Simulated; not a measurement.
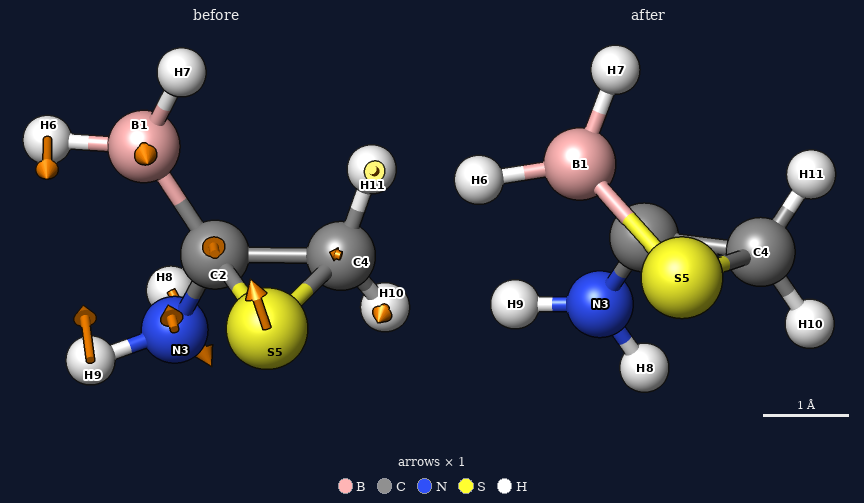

The structure of C2H6BNS before (left) and after (right) a relaxation, at one scale. The orange arrows give the displacements, at their true length.

The picture is a ball-and-stick view, seen at a tilt.

The run was meant to prepare an end point of a later path (inversion) calculation, from a guessed geometry; whether the relaxed structure still is that end point isn't judged here.

All numbers below come from an electronic-structure code, RKS B3LYP/def2-SVP. Settings: no spin polarisation; force threshold 0.015 eV/Å; at most 40 steps.

Q: Describe what moved and what it gained.

A: The largest move after the best rigid fit is that of H8, 1.05 Å. By element the largest moves are H 1.05 Å, S 0.66 Å, B 0.47 Å, C 0.44 Å, N 0.44 Å. Some distances before and after: B1–S5 2.890 → 2.073 Å, C2–S5 1.842 → 2.175 Å, C2–N3 1.430 → 1.328 Å, N3–H9 1.088 → 1.015 Å. Bond angles that change, for instance: B1–C2–S5 116.3° → 64.8°, N3–C2–S5 112.9° → 128.1°, B1–C2–C4 122.3° → 107.1°. After 16 accepted moves (20 points after the start) the energy has fallen by 31.8 kcal/mol. The largest force component goes from 4.1 to 0.011 eV/Å. The line search rejected the trial steps at points 7, 11, 14, 16 of the run, counted from 0.

Run time: the B3LYP/def2-SVP relaxation behind this (11 atoms in its input) took 37 s (wall time) on 2 threads of Intel Xeon Platinum 8581C (Emerald Rapids), with a peak memory of 0.24 GiB. The command was `dft run input.yaml --threads 2 --pin off --max-ram 3072MiB --backend cpu --events-out ev --progress --plain --runs-dir out`. The host was shared with other jobs. The program was a development build.
